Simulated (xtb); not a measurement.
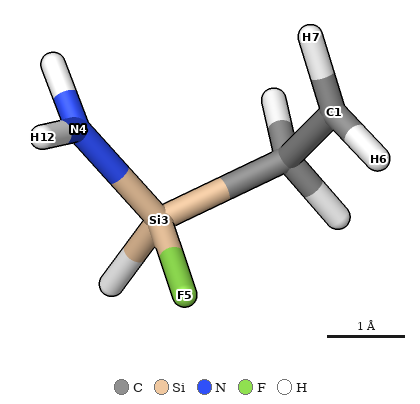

Figure 1. The input geometry (stick view, seen at a tilt; atoms are numbered from 1 in the order of the input). Bond lengths as drawn: C–C 1.48 Å, C–H 1.08 to 1.10 Å, C–Si 1.94 Å, F–Si 1.59 Å, H–N 1.01 Å, H–Si 1.45 Å and N–Si 1.71 Å.

Frequency calculation of C2H7FNSi

- system: C2H7FNSi, multiplicity 2, SMILES [CH2]C[SiH](N)F
- method: GFN1-xTB (xtb 6.7.1)

The geometry was optimised with GFN1-xTB.

**The input (coord)**
```
$coord
     -1.260390633342      2.156460967117      2.140662856715  c
     -1.144285860245      1.991506773698     -0.642242320715  c
      1.359298898705     -0.596000722446     -1.354347816258  si
      0.486396607217     -3.465871096131     -0.143732569039  n
      3.897579029302      0.138611411241      0.057164215270  f
      0.105919149285      3.270378928539      3.164270806641  h
     -2.415712494154      0.855233352222      3.203066883979  h
     -0.583245071104      3.808648517877     -1.465936143917  h
     -2.997804832323      1.504788913040     -1.429521121496  h
      2.046913543672     -0.713409406569     -3.995825890521  h
     -1.142358339598     -4.399641466092     -0.438114104733  h
      1.647652208061     -4.550687275234      0.904536306813  h
$end
```

**File detailed.inp**
```
$hess
   sccacc=10
$end
```

Machine: 1 thread of Intel Xeon @ 2.50GHz (Skylake/Cascade Lake), 189 GiB of memory available, shared host.

Launched with:
```bash
xtb --hess -u 1 --input detailed.inp --gfn1 -- coord > coord.out 2> xtb.err
```

**The program's output**
```
* xtb version 6.7.1
   ID    Z sym.   atoms
    1    6 c      1, 2
    2   14 si     3
    3    7 n      4
    4    9 f      5
    5    1 h      6-12

           -------------------------------------------------
          |                Calculation Setup                |
           -------------------------------------------------

          program call               : xtb --hess -u 1 --input detailed.inp --gfn1 -- coord
          coordinate file            : coord
          omp threads                :                     1

########################################################################
[WARNING] Please study the warnings concerning your input carefully
-1- prog_main_parseArguments: The use of '--gfn1' is discouraged, please use '--gfn 1' next time
########################################################################

           -------------------------------------------------
          |                 G F N 1 - x T B                 |
           -------------------------------------------------

      * Hamiltonian:
        H0-scaling (s, p, d)           1.850000    2.250000    2.000000
        zeta-weighting                 0.000000
      * Dispersion:
        s8                             2.400000
        a1                             0.630000
        a2                             5.000000
        s9                             0.000000
      * Repulsion:
        kExp                           1.500000
        rExp                           1.000000
      * Coulomb:
        alpha                          2.000000
        third order                    atomic
        anisotropic                    false
      * Halogen bond correction:
        rad-scale                      1.300000
        damping                        0.440000

          ...................................................
          :                      SETUP                      :
          :.................................................:
          :  # basis functions                  40          :
          :  # atomic orbitals                  39          :
          :  # shells                           25          :
          :  # electrons                        31          :
          :  # halogen bonds                     0          :
          :  max. iterations                   250          :
          :  Hamiltonian                  GFN1-xTB          :
          :  restarted?                      false          :
          :  GBSA solvation                  false          :
          :  PC potential                    false          :
          :  electronic temp.          300.0000000     K    :
          :  accuracy                    1.0000000          :
          :  -> integral cutoff          0.2500000E+02      :
          :  -> integral neglect         0.1000000E-07      :
          :  -> SCF convergence          0.1000000E-05 Eh   :
          :  -> wf. convergence          0.2000000E-04 e    :
          :  Broyden damping             0.4000000          :
          :  net charge                          0          :
          :  unpaired electrons                  1          :
          ...................................................

 iter      E             dE          RMSdq      gap      omega  full diag
   1    -18.4002764 -0.184003E+02  0.775E+00    4.58       0.0  T
   2    -18.4132838 -0.130074E-01  0.465E+00    4.57       1.0  T
   3    -18.4084012  0.488262E-02  0.609E-01    4.09       1.0  T
   4    -18.4145769 -0.617570E-02  0.236E-01    4.44       1.0  T
   5    -18.4152591 -0.682177E-03  0.357E-02    4.37       1.0  T
   6    -18.4152604 -0.130876E-05  0.119E-02    4.38       2.4  T
   7    -18.4152605 -0.140661E-06  0.915E-04    4.38      31.6  T
   8    -18.4152605 -0.132199E-08  0.246E-04    4.38     117.5  T
   9    -18.4152605 -0.131294E-09  0.248E-05    4.38    1165.7  T
  10    -18.4152605 -0.898837E-12  0.820E-06    4.38    3520.8  T

   *** convergence criteria satisfied after 10 iterations ***

         #    Occupation            Energy/Eh            Energy/eV
      -------------------------------------------------------------
         1        2.0000           -0.8254252             -22.4610
       ...           ...                  ...                  ...
        10        2.0000           -0.5165235             -14.0553
        11        2.0000           -0.4893411             -13.3156
        12        2.0000           -0.4769321             -12.9780
        13        2.0000           -0.4664708             -12.6933
        14        2.0000           -0.4510803             -12.2745
        15        2.0000           -0.4135811             -11.2541
        16        1.0000           -0.3129361              -8.5154 (HOMO)
        17                         -0.1519400              -4.1345 (LUMO)
        18                         -0.1315886              -3.5807
        19                         -0.1091456              -2.9700
        20                         -0.0898137              -2.4440
        21                         -0.0674383              -1.8351
       ...                                ...                  ...
        39                          1.4648365              39.8602
      -------------------------------------------------------------
                  HL-Gap            0.1609962 Eh            4.3809 eV
             Fermi-level           -0.2978483 Eh           -8.1049 eV

 SCC (total)                   0 d,  0 h,  0 min,  0.028 sec
 SCC setup                      ...        0 min,  0.000 sec (  0.648%)
 Dispersion                     ...        0 min,  0.000 sec (  0.349%)
 classical contributions        ...        0 min,  0.000 sec (  0.142%)
 integral evaluation            ...        0 min,  0.006 sec ( 21.138%)
 iterations                     ...        0 min,  0.007 sec ( 24.636%)
 molecular gradient             ...        0 min,  0.014 sec ( 51.437%)
 printout                       ...        0 min,  0.000 sec (  1.537%)

         :::::::::::::::::::::::::::::::::::::::::::::::::::::
         ::                     SUMMARY                     ::
         :::::::::::::::::::::::::::::::::::::::::::::::::::::
         :: total energy             -18.246543285310 Eh    ::
         :: gradient norm              0.000069129377 Eh/a0 ::
         :: HOMO-LUMO gap              4.380928680867 eV    ::
         ::.................................................::
         :: SCC energy               -18.415260530297 Eh    ::
         :: -> electrostatic           0.031047437852 Eh    ::
         :: repulsion energy           0.172651167233 Eh    ::
         :: dispersion energy         -0.003933922247 Eh    ::
         :: halogen bond corr.         0.000000000000 Eh    ::
         :: add. restraining           0.000000000000 Eh    ::
         :: total charge              -0.000000000000 e     ::
         :::::::::::::::::::::::::::::::::::::::::::::::::::::

           -------------------------------------------------
          |                Numerical Hessian                |
           -------------------------------------------------
step length          :   0.00500
SCC accuracy         :  10.00000
Hessian scale factor :   1.00000
frozen atoms in %    :   0.00000    0
RMS gradient         :   0.00007
estimated CPU  time      0.03 min

writing file <hessian>.

 projected vibrational frequencies (cm⁻¹)
eigval :       -0.00    -0.00    -0.00     0.00     0.00     0.00
eigval :       77.46   123.09   127.29   205.36   245.38   299.94
eigval :      305.32   408.98   488.00   594.40   612.47   639.47
eigval :      730.70   739.45   812.17   863.34   885.44  1113.40
eigval :     1121.93  1190.17  1389.28  1430.12  1519.85  2219.30
eigval :     2954.22  2981.21  3122.38  3183.79  3486.60  3547.52
           -------------------------------------------------
          |                Property Printout                |
           -------------------------------------------------

    * Orbital Energies and Occupations

         #    Occupation            Energy/Eh            Energy/eV
      -------------------------------------------------------------
         1        2.0000           -0.8254252             -22.4610
       ...           ...                  ...                  ...
         4        2.0000           -0.5841880             -15.8966
         5        2.0000           -0.5712110             -15.5434
         6        2.0000           -0.5502284             -14.9725
         7        2.0000           -0.5383731             -14.6499
         8        2.0000           -0.5347373             -14.5509
         9        2.0000           -0.5249145             -14.2837
        10        2.0000           -0.5165235             -14.0553
        11        2.0000           -0.4893411             -13.3156
        12        2.0000           -0.4769321             -12.9780
        13        2.0000           -0.4664708             -12.6933
        14        2.0000           -0.4510803             -12.2745
        15        2.0000           -0.4135811             -11.2541
        16        1.0000           -0.3129362              -8.5154 (HOMO)
        17                         -0.1519400              -4.1345 (LUMO)
        18                         -0.1315886              -3.5807
        19                         -0.1091456              -2.9700
        20                         -0.0898137              -2.4440
        21                         -0.0674383              -1.8351
        22                         -0.0552930              -1.5046
        23                         -0.0540919              -1.4719
        24                         -0.0506368              -1.3779
        25                         -0.0202839              -0.5520
        26                         -0.0024812              -0.0675
        27                          0.0924405               2.5154
       ...                                ...                  ...
        39                          1.4648364              39.8602
      -------------------------------------------------------------
                  HL-Gap            0.1609962 Eh            4.3809 eV
             Fermi-level           -0.2978484 Eh           -8.1049 eV

  Mulliken/CM5 charges         n(s)   n(p)   n(d)
     1c    -0.11925 -0.21991   1.053  3.066  0.000
     2c    -0.08590 -0.15470   1.018  3.068  0.000
     3si    0.43765  0.30297   1.095  1.518  0.950
     4n    -0.48055 -0.89878   1.416  4.065  0.000
     5f    -0.23769 -0.21626   1.763  5.475  0.000
     6h     0.02791  0.08146   0.972  0.000  0.000
     7h     0.02020  0.07400   0.980  0.000  0.000
     8h     0.03611  0.09287   0.964  0.000  0.000
     9h     0.02911  0.08608   0.971  0.000  0.000
    10h    -0.05220  0.04114   1.052  0.000  0.000
    11h     0.20622  0.39927   0.794  0.000  0.000
    12h     0.21839  0.41187   0.782  0.000  0.000

Wiberg/Mayer (AO) data.
largest (>0.10) Wiberg bond orders for each atom

 ---------------------------------------------------------------------------
     #   Z sym  total        # sym  WBO       # sym  WBO       # sym  WBO
 ---------------------------------------------------------------------------
     1   6 c    3.366 --     2 c    1.149     7 h    0.986     6 h    0.985
                             3 si   0.187
     2   6 c    3.980 --     1 c    1.149     9 h    0.941     8 h    0.937
                             3 si   0.890
     3  14 si   4.739 --     4 n    1.333     5 f    1.261    10 h    0.925
                             2 c    0.890     1 c    0.187
     4   7 n    3.223 --     3 si   1.333    11 h    0.921    12 h    0.909
     5   9 f    1.313 --     3 si   1.261
     6   1 h    1.004 --     1 c    0.985
     7   1 h    1.006 --     1 c    0.986
     8   1 h    1.010 --     2 c    0.937
     9   1 h    1.012 --     2 c    0.941
    10   1 h    0.996 --     3 si   0.925
    11   1 h    0.958 --     4 n    0.921
    12   1 h    0.954 --     4 n    0.909
 ---------------------------------------------------------------------------

Topologies differ in total number of bonds
Molecule has no symmetry elements
It seems to be the C1 point group
Writing topology from bond orders to xtbtopo.mol

 dipole moment from electron density (au)
     X       Y       Z
  -0.5797  -0.7957  -0.2108  total (Debye):    2.559

           -------------------------------------------------
          |               Frequency Printout                |
           -------------------------------------------------
 projected vibrational frequencies (cm⁻¹)
eigval :       -0.00    -0.00    -0.00     0.00     0.00     0.00
eigval :       77.46   123.09   127.29   205.36   245.38   299.94
eigval :      305.32   408.98   488.00   594.40   612.47   639.47
eigval :      730.70   739.45   812.17   863.34   885.44  1113.40
eigval :     1121.93  1190.17  1389.28  1430.12  1519.85  2219.30
eigval :     2954.22  2981.21  3122.38  3183.79  3486.60  3547.52
 reduced masses (amu)
   1: 14.93   2: 16.95   3: 17.16   4: 15.01   5: 14.06   6: 13.95   7:  9.67   8: 10.06
   9:  9.03  10:  7.47  11: 12.87  12: 19.30  13:  4.21  14:  2.90  15:  3.50  16: 12.12
  17:  4.06  18:  2.87  19:  4.77  20:  2.76  21: 20.90  22: 14.69  23:  7.18  24:  9.14
  25:  3.28  26:  3.35  27:  2.78  28:  2.61  29:  2.28  30:  1.84  31:  1.53  32:  2.00
  33:  1.45  34:  2.16  35:  1.60  36:  2.07
 IR intensities (km·mol⁻¹)
   1:  0.41   2:  1.42   3:  0.30   4:  0.24   5:  0.77   6:  1.00   7:  0.70   8:  5.40
   9:  1.29  10:  9.23  11:  8.68  12: 87.99  13:  5.97  14: 83.91  15:265.34  16: 26.35
  17: 57.50  18: 17.16  19:302.78  20:154.48  21:234.54  22:122.88  23:146.79  24: 12.38
  25:102.83  26:  3.57  27:  2.68  28:  6.76  29:122.53  30:243.36  31: 12.27  32: 20.58
  33: 12.25  34: 13.95  35:  9.11  36:  0.74
 Raman intensities (Ä⁴*amu⁻¹)
   1:  0.00   2:  0.00   3:  0.00   4:  0.00   5:  0.00   6:  0.00   7:  0.00   8:  0.00
   9:  0.00  10:  0.00  11:  0.00  12:  0.00  13:  0.00  14:  0.00  15:  0.00  16:  0.00
  17:  0.00  18:  0.00  19:  0.00  20:  0.00  21:  0.00  22:  0.00  23:  0.00  24:  0.00
  25:  0.00  26:  0.00  27:  0.00  28:  0.00  29:  0.00  30:  0.00  31:  0.00  32:  0.00
  33:  0.00  34:  0.00  35:  0.00  36:  0.00
 output can be read by thermo (or use thermo option).
 writing <g98.out> molden fake output.
 recommended (thermochemical) frequency scaling factor: 1.0
           -------------------------------------------------
          |             Thermodynamic Functions             |
           -------------------------------------------------

c1  symmetry found (for desy threshold:  0.10E+00) used in thermo

          ...................................................
          :                      SETUP                      :
          :.................................................:
          :  # frequencies                          30      :
          :  # imaginary freq.                       0      :
          :  linear?                             false      :
          :  only rotor calc.                    false      :
          :  symmetry                               c1      :
          :  rotational number                       1      :
          :  scaling factor                  1.0000000      :
          :  rotor cutoff                   50.0000000 cm⁻¹ :
          :  imag. cutoff                  -20.0000000 cm⁻¹ :
          :.................................................:

    mode    ω/cm⁻¹     T·S(HO)/kcal·mol⁻¹    T·S(FR)/kcal·mol⁻¹   T·S(vib)
   ------------------------------------------------------------------------
       1     77.46    -1.17894 ( 85.21%)    -0.92645 ( 14.79%)    -1.14159
       2    123.09    -0.90971 ( 97.35%)    -0.78939 (  2.65%)    -0.90652
       3    127.29    -0.89044 ( 97.67%)    -0.77947 (  2.33%)    -0.88786
       4    205.36    -0.62150 ( 99.65%)    -0.63787 (  0.35%)    -0.62155
       5    245.38    -0.52580 ( 99.83%)    -0.58516 (  0.17%)    -0.52590
       6    299.94    -0.42254 ( 99.92%)    -0.52570 (  0.08%)    -0.42262
   ------------------------------------------------------------------------

   temp. (K)  partition function   enthalpy   heat capacity  entropy
                                   cal/mol     cal/K/mol   cal/K/mol   J/K/mol
 298.15  VIB   103.                 3450.292     22.544     20.642
         ROT  0.136E+06              888.752      2.981     26.477
         INT  0.141E+08             4339.044     25.525     47.120
         TR   0.856E+27             1481.254      4.968     39.457
         TOT                        5820.2984    30.4932    86.5767   362.2368

       T/K    H(0)-H(T)+PV         H(T)/Eh          T*S/Eh         G(T)/Eh
   ------------------------------------------------------------------------
    298.15    0.927524E-02    0.945199E-01    0.411354E-01    0.533845E-01
   ------------------------------------------------------------------------

         :::::::::::::::::::::::::::::::::::::::::::::::::::::
         ::                  THERMODYNAMIC                  ::
         :::::::::::::::::::::::::::::::::::::::::::::::::::::
         :: total free energy         -18.193158806167 Eh   ::
         ::.................................................::
         :: total energy              -18.246543285311 Eh   ::
         :: zero point energy           0.085244615866 Eh   ::
         :: G(RRHO) w/o ZPVE           -0.031860136722 Eh   ::
         :: G(RRHO) contrib.            0.053384479144 Eh   ::
         :::::::::::::::::::::::::::::::::::::::::::::::::::::

           -------------------------------------------------
          | TOTAL ENERGY              -18.246543285311 Eh   |
          | TOTAL ENTHALPY            -18.152023433588 Eh   |
          | TOTAL FREE ENERGY         -18.193158806167 Eh   |
          | GRADIENT NORM               0.000069184822 Eh/α |
          | HOMO-LUMO GAP               4.380929040513 eV   |
           -------------------------------------------------

------------------------------------------------------------------------
------------------------------------------------------------------------
 total:
 *  cpu-time:     0 d,  0 h,  0 min,  1.450 sec
 * ratio c/w:     0.997 speedup
 SCF:
 *  cpu-time:     0 d,  0 h,  0 min,  0.027 sec
 * ratio c/w:     0.974 speedup
 analytical hessian:
 *  cpu-time:     0 d,  0 h,  0 min,  1.405 sec
 * ratio c/w:     0.998 speedup
```

**Standard error**
```
normal termination of xtb
```

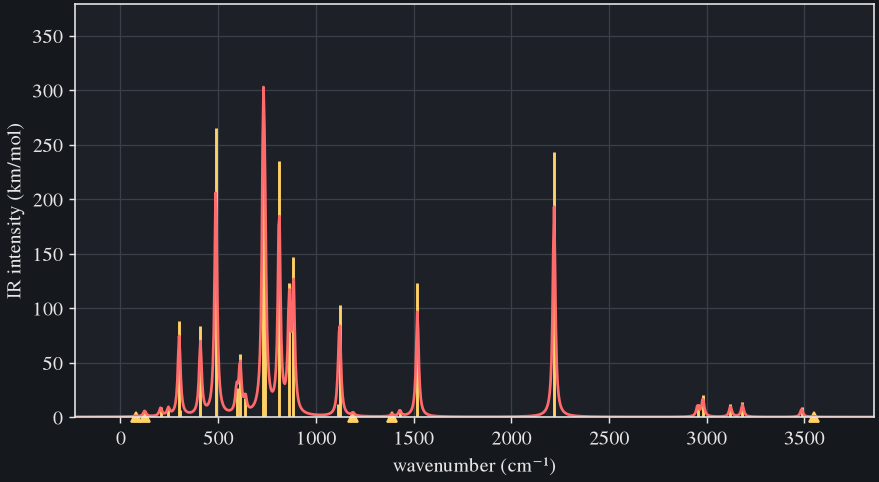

Figure 2. Harmonic infrared spectrum, unscaled: sticks (degenerate modes added up, dark ones marked on the axis) with a Lorentzian envelope of 16 cm⁻¹ full width, scaled to the tallest stick. 30 modes from 77 to 3548 cm⁻¹, none imaginary. The strongest line is at 731 cm⁻¹ (303 km/mol).

**Summary**

| quantity | value |
| --- | --- |
| outcome | converged |
| electrons treated | 31 |
| total energy | −18.246543 hartree |
| dispersion energy | −0.003934 hartree |
| basis functions | 40 |
| zero-point energy | 0.085245 hartree |
| dipole moment | 2.56 D |
| wavenumbers, lowest and highest | 77 and 3548 cm⁻¹ |
| wall time | 1.5 s |
| peak memory | 0.071 GiB |

**Notes**

Settings noted for this run: method = gfn1-xtb; task = frequencies; x = {"hess_scc_accuracy": 10}; geo = {"prev": "A"}. These settings are looser than, or depart from, a standard set-up, so the numbers are not reference values for this system. Also noted for this run: no spin polarisation: high-spin states lie too high.
